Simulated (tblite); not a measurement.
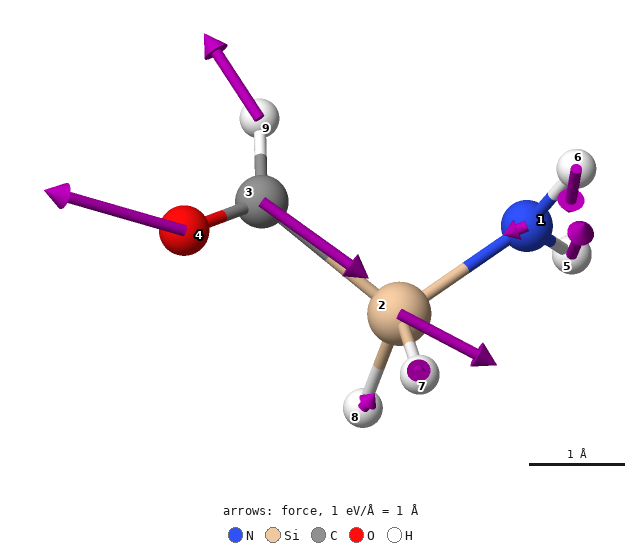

Starting geometry of CH$_{5}$NOSi with the computed forces as purple arrows. A ball-and-stick model, seen at a tilt.

Computed with GFN2-xTB geometry optimisation, gas phase in tblite. 

Q: Is this structure relaxed? If not, where do the atoms go?

A: It isn't relaxed: the largest force vector, on O4, is 1.69 eV/Å. The final displacements have little in common with the starting forces (cosine between the two patterns 0.26). The largest move after the best rigid fit is that of H6, 0.53 Å. Largest moves by element: H 0.53 Å, O 0.14 Å, N 0.13 Å, C 0.09 Å, Si 0.09 Å. Near-neighbour distances that change, for instance: Si2–C3 1.878 → 1.915 Å, C3–H9 1.078 → 1.114 Å, Si2–H7 1.480 → 1.466 Å, Si2–H8 1.474 → 1.461 Å. Among the angles between lasting bonds that change: Si2–C3–O4 116.2° → 124.3°, H5–N1–H6 117.3° → 109.7°, O4–C3–H9 126.1° → 118.7°. Among other motions, groups turn about N1–Si2 by about 40°. After 58 geometry steps the energy has fallen by 5.22 kcal/mol. Cost: 0.22 s on 1 thread of Arm Neoverse V1, with other jobs on the host.
